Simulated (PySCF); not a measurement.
## Electronic structure of C$_{4}$H$_{8}$BFSi in real space

```xyz
15

C    -2.0465    1.0671   -0.0218
C    -1.3651   -0.1844    0.3124
C    -1.3030   -1.4722    0.4411
C    -0.0339   -0.7219    0.7906
Si    1.4901   -0.7620   -0.3447
B     2.5431    0.8871   -0.1016
F     2.3833    1.9044   -0.9268
H    -2.0484    1.7345    0.8412
H    -3.0737    0.8816   -0.3320
H    -1.5129    1.5692   -0.8299
H    -1.7332   -2.4396    0.3771
H     0.1802   -0.6011    1.8560
H     0.9625   -0.9626   -1.7058
H     2.2357   -1.9941   -0.0262
H     3.3175    1.1022    0.7636
```

Geometry: GFN2-xTB.

Computed with PBE0/pcSseg-1, SCF density, gas phase, non-relativistic (PySCF 2.14.0).

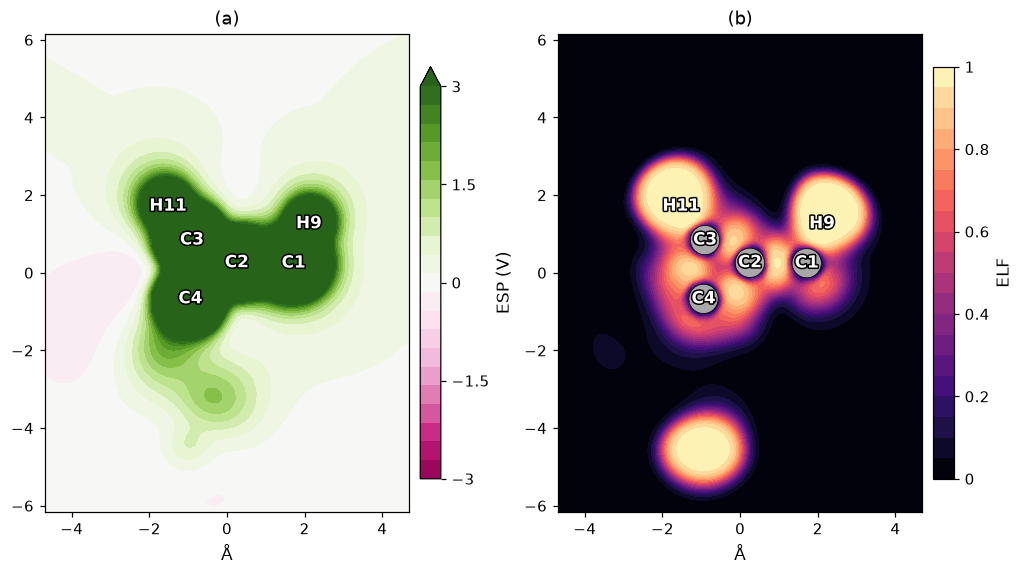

Figure 1. (a) molecular electrostatic potential; (b) electron localisation function on the plane of atoms C3, C2 and C4. Grey discs cover the atomic cores in the ELF map.

Question: Interpret the plot.

Answer:
- Atoms in the plane: C and H.
- C–C (1.30 Å): the ELF peaks at about 0.85 between the atoms: a short, multiple covalent bond.
- C–H (1.06 Å): the ELF climbs to about 1 towards the hydrogen, as it does in any bond to H; an ordinary covalent bond to hydrogen.
- C–C (1.46 Å): the ELF peaks at about 0.95 between the atoms (a shared electron pair).
- In this plane, outside the dense part of the molecule, the potential is most negative (−0.4 V) near C4.

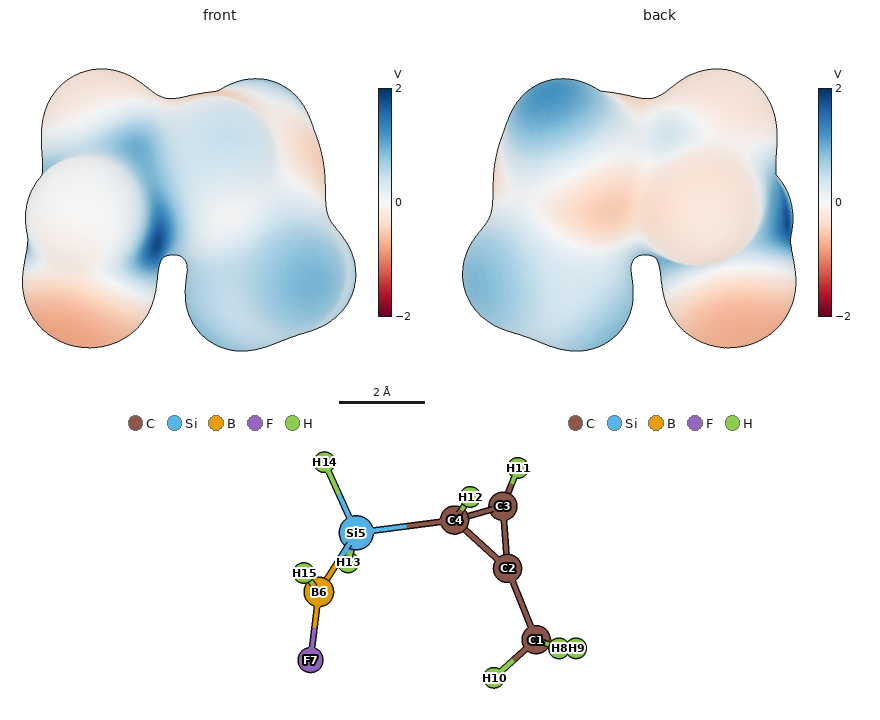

Figure 2. The electrostatic potential painted on the density surface at 0.002 e/bohr³, seen from the front and from behind; red is negative and blue positive. The bare structure is drawn below in the same view.

Question: Describe the electrostatic potential map.

Answer: The most negative region (about −0.8 V) lies over F7, the most positive (about +1.6 V) over B6.

Question: What dipole moment does the calculation give?

Answer: Its dipole moment is 1.54 D.

Time and hardware: the PBE0/pcSseg-1 NMR shielding run behind this (15 atoms in its input) took 42 s (wall time) on one thread of Arm Neoverse V1, with a peak memory of 0.73 GiB. The host was shared, so the time is rough.
